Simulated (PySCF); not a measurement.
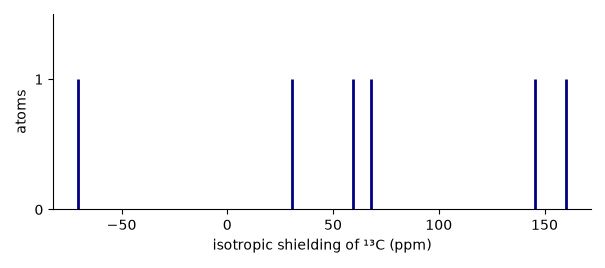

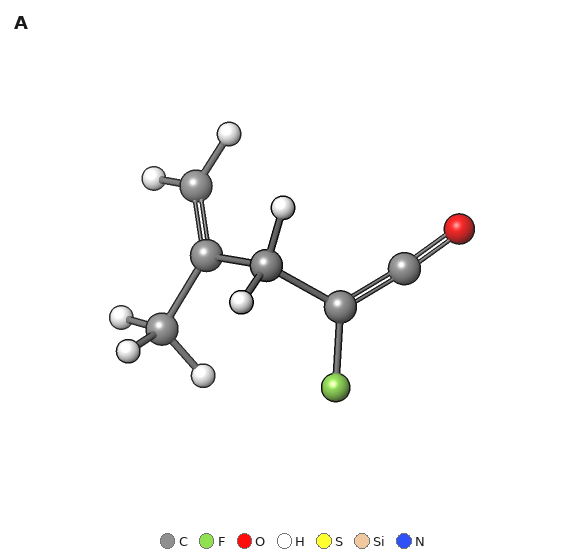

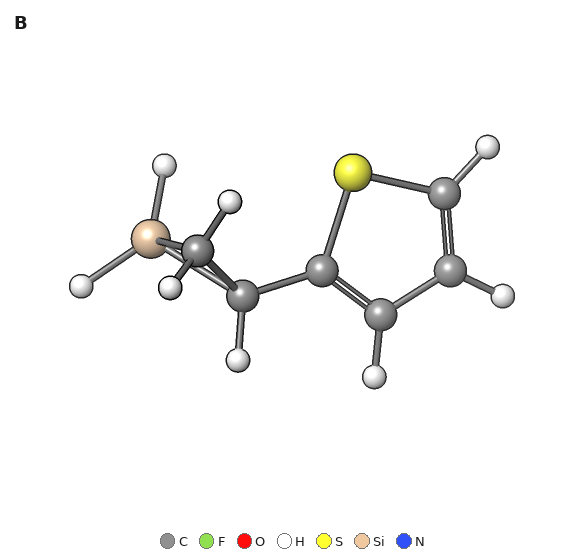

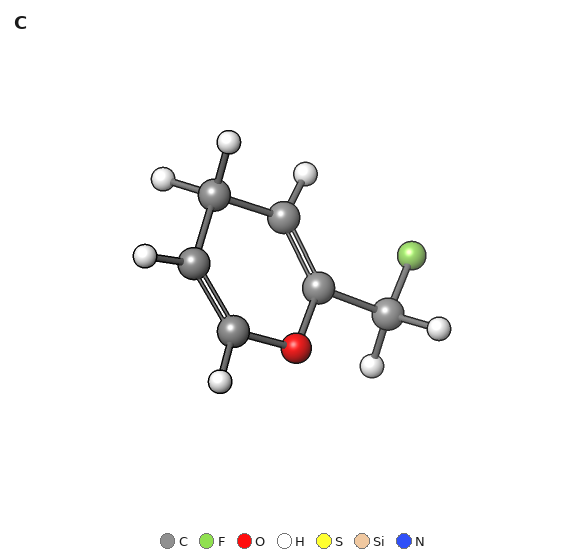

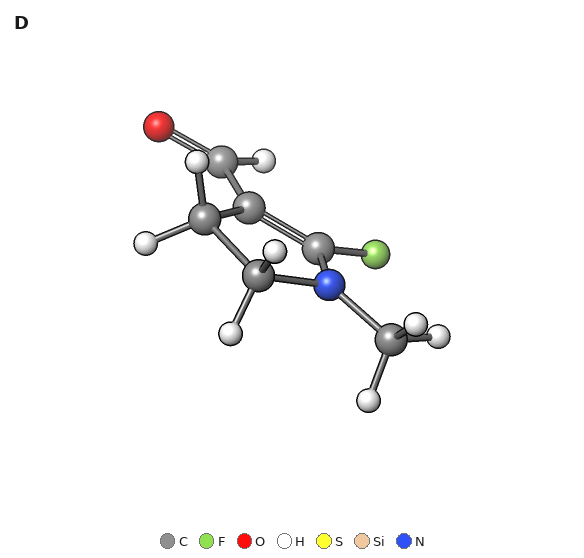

The sticks are computed shieldings of one of the molecules, for one fixed geometry (GFN2-xTB) with near-equal lines merged to their mean. Low shielding means a high chemical shift. Method: GIAO PBE0/pcSseg-1 NMR shielding, non-relativistic, gas phase (PySCF 2.14.0).

Match the spectrum to a structure.

Answer. A, `C=C(C)CC(F)=C=O`. Its 6 C atoms give lines at −70.8, 30.5, 59.3, 68.1, 145.6, 160.3 ppm.

The geometry is semi-empirical. Around Si such bond lengths and angles can be off by a tenth of an ångström or more and by several degrees, and values that hang on the shape move with them.

Timing: 4 timed runs behind this (PBE0/pcSseg-1 NMR shielding; inputs of 15 to 17 atoms) took 21 to 30 s of wall time each, on one thread of Arm Neoverse V2. The hosts were shared, so the times are rough.
